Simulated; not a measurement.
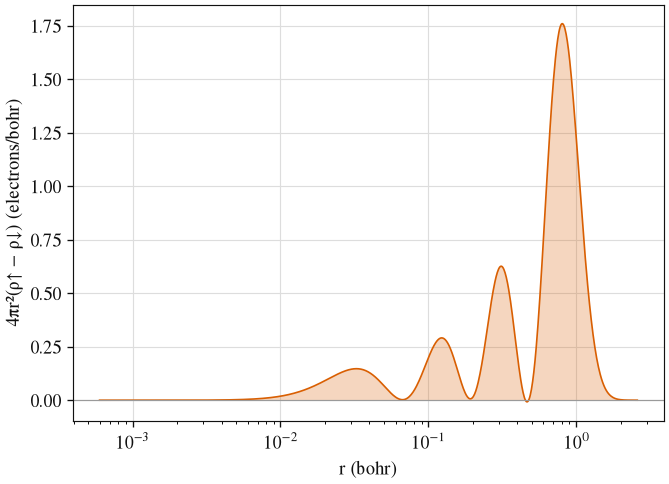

Po¹⁷⁺ (Z = 84, 67 electrons) in the configuration [Kr] 4d10 4f14 5s2 5p5 (high spin). Level of theory: scalar-relativistic Kohn-Sham, LB94 model potential, spin-polarised, spherical densities, finite nucleus. Computed with the in-house radial solver.

```
Z 84
configuration [Kr] 4d10 4f14 5s2 5p5
relativity scalar-relativistic
functional lda,pw
spin polarised
nucleus finite rms 5.5628 fm
c 137.035999084
```

The plot shows the radial spin density.

Read the plot.

The curve integrates to 1 unpaired electron, held by 5p (+1). Its largest value, 1.76 electrons/bohr, lies near r = 0.81 bohr. Regions of the opposite sign are negligible.

Run time: the run behind this needed 0.21 s on one thread (processor not recorded).
